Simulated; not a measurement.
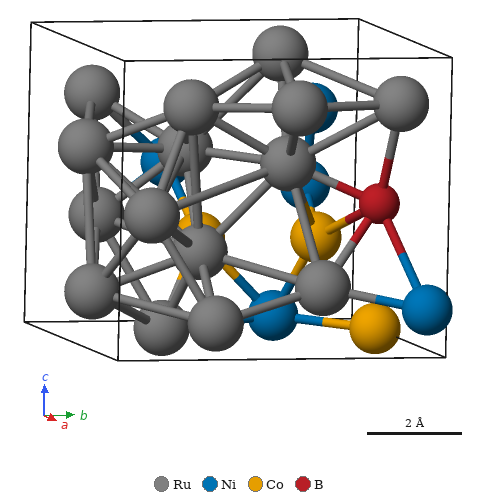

Starting frame of a dynamics run of an amorphous cell of composition Co3Ni5BRu15 (24 atoms in the cell). Style: ball-and-stick. Shown: the simulation cell, slightly off an axis. Bonds to atoms that aren't drawn are left out.

Method: DFT PBE, scalar-relativistic, plane waves, PAW.

Input
```yaml
crystal:
  lattice:
    - [6.643342, 0.424962, 0.244107]
    - [0.424962, 7.10344, -0.023133]
    - [0.244107, -0.023133, 6.533752]
  atoms:
    - { symbol: Ru, position: [0.3955201286, 0.3055556544, 0.0280677371] }
    - { symbol: Ru, position: [0.6050672467, 0.3560419823, 0.3081896311] }
    - { symbol: Ru, position: [0.8447080669, 0.6659850181, 0.2154839353] }
    - { symbol: Ru, position: [0.7163298558, 0.2887176651, 0.8057049958] }
    - { symbol: Ru, position: [0.6430974954, 0.0199160493, 0.1851469212] }
    - { symbol: Ru, position: [0.2614798032, 0.1376429285, 0.3904996973] }
    - { symbol: Ru, position: [0.8540324351, 0.8889175657, 0.8281387211] }
    - { symbol: Ru, position: [0.1354200893, 0.1522667491, 0.780412155] }
    - { symbol: Ru, position: [0.8634706201, 0.1331195422, 0.4651529389] }
    - { symbol: Ru, position: [0.9601031381, 0.3075406802, 0.1159063717] }
    - { symbol: Ru, position: [0.9894297282, 0.5408754875, 0.8345580316] }
    - { symbol: Ru, position: [0.5722904959, 0.5979901014, 0.9627138531] }
    - { symbol: Ru, position: [0.6549777938, 0.6056723734, 0.6074163583] }
    - { symbol: Ru, position: [0.5045546279, 0.0301235299, 0.6502800672] }
    - { symbol: Ru, position: [0.3701559174, 0.3720237982, 0.6218370137] }
    - { symbol: Ni, position: [0.2325993772, 0.7986008907, 0.7346289341] }
    - { symbol: Ni, position: [0.0082356704, 0.4190375238, 0.5302137478] }
    - { symbol: Ni, position: [0.9800842051, 0.9466464053, 0.1563813855] }
    - { symbol: Ni, position: [0.2430132403, 0.6884278162, 0.0458113239] }
    - { symbol: Ni, position: [0.1168889841, 0.8136226529, 0.465913098] }
    - { symbol: Co, position: [0.4221957165, 0.9492689174, 0.0224286155] }
    - { symbol: Co, position: [0.2610608271, 0.4529080395, 0.3110747676] }
    - { symbol: Co, position: [0.4168708811, 0.7638154136, 0.3287917528] }
    - { symbol: B, position: [0.7435910948, 0.8611360126, 0.4813239112] }
  symmetry: { detect: false }
basis:
  ecutwfc: 420
  xc_grid: 1
kpoints:
  mp_grid: { grid: [1, 1, 1], shift: [0.25, 0.25, 0.25] }
hamiltonian:
  xc: pbe
scf:
  occupations: { method: fermi_dirac, width: 0.2887 }
  lower_state_search: "off"
  convergence: { dr2_threshold: 1.0e-05 }
output:
  forces: true
  stress: true
md:
  timestep: 1.5
  n_steps: 71
  ensemble: nvt_langevin
  friction: 0.03
  temperature: 3350.0
  initial_velocities: maxwell_boltzmann
  seed: 50836
```

Run as
```bash
dft run input.yaml --threads 2 --pin off --max-ram 5120MiB --backend cpu --events-out ev --progress --plain --runs-dir out
```

> What does the trajectory do?

The mean temperature in the second half is 3368 K (standard deviation 433 K). The potential energy still changes at the end, so equilibrium isn't shown. The potential energy in the second half lies on average 76.9 meV per atom above the first frame. The mean pressure there is 23.8 GPa. Root-mean-square distances from the starting positions over the second half, with the common drift of all atoms taken out: Co 0.45 Å, Ru 0.38 Å, B 0.33 Å, Ni 0.33 Å. The run lasts only 106 fs, too short to tell vibration from diffusion.

Along the run (each row but the first and the last is the mean over the interval that it begins):

```tsv
time (fs)	potential energy (meV/atom)	T (K)	p (GPa)
0.0	0.0	3210	20.1
10.5	63.3	3232	23.2
21.0	83.1	3352	24.6
31.5	127.2	2680	25.9
42.0	135.0	3486	26.6
52.5	117.2	3956	25.5
63.0	123.1	3378	24.4
73.5	58.3	3289	22.4
84.0	20.3	3454	22.1
94.5	62.0	3098	24.3
105.0	109.0	2689	26.2
```

The paths of the atoms:

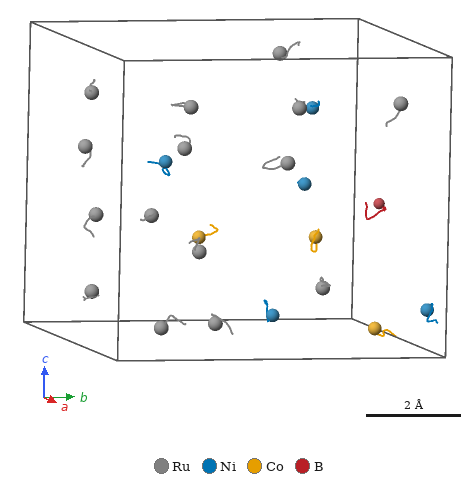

Limits of the set-up: the periodic images lie only 6.5 Å apart, so the values are limited by the cell's size.

Time and hardware: the PBE dynamics run behind this (24 atoms in its input) took 6.6 min (wall time) on 2 threads of Arm Neoverse V1, with a peak memory of 0.74 GiB. The host was shared with other jobs. The program was a development build.
